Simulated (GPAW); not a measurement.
# AlAs and InAs side by side

AlAs and InAs in single layers of one structure, both calculated in GPAW with the PBE functional. They differ in one element alone, Al and In, which stand in one column of the periodic table. Each panel has its zero at its own valence-band top.

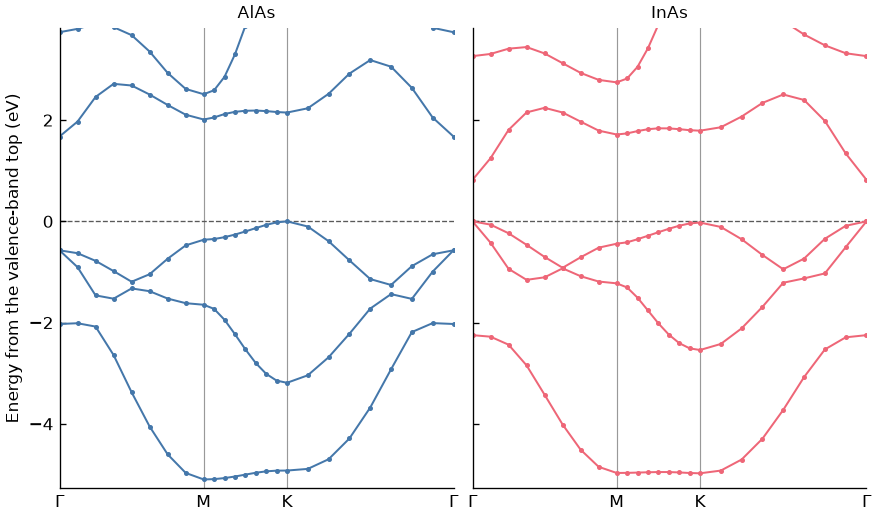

| compound | a (Å) | gap on the path (eV) | kind | valence top | conduction bottom |
| --- | --- | --- | --- | --- | --- |
| AlAs | 4.06 | 1.68 | indirect | K | Γ |
| InAs | 4.35 | 0.82 | direct | Γ | Γ |

From AlAs to InAs the gap falls, from 1.68 to 0.82 eV. AlAs is indirect and InAs is direct. Spin–orbit coupling is left out, which matters most for the heaviest of them.

Measured cost of this study's runs, whether or not they are used above (GPAW, PBE, 2 atoms, cutoff 450 eV), all on 4 MPI ranks of Arm Neoverse V1, shared host:

| run | formula | k-mesh | wall time |
| --- | --- | --- | --- |
| SCF | AlAs | 9×9×1 | 4.8 s |
| bands | AlAs | – | 5.9 s |
| SCF | InAs | 9×9×1 | 7 s |
| bands | InAs | – | 11 s |

Each time is that of one step. Some steps read the files of earlier runs, which need not all be listed here.
